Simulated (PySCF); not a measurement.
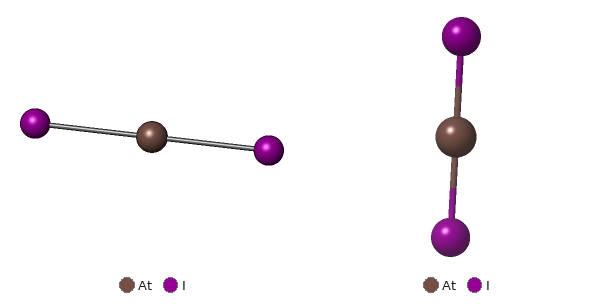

Simulated data, not a measurement (program: PySCF).

The same structure drawn twice, from different directions.

Charge −1, singlet.

> What is the molecular formula?

AtI2(-), 3 atoms: 1 astatine and 2 iodine.

> Count the bonded pairs by element.

2 At–I. Sticks follow a distance rule.

> What is the point group of this geometry?

D∞h.

The PySCF run behind this (3 atoms in its input) took 71 s of wall time on 8 threads (processor not recorded).
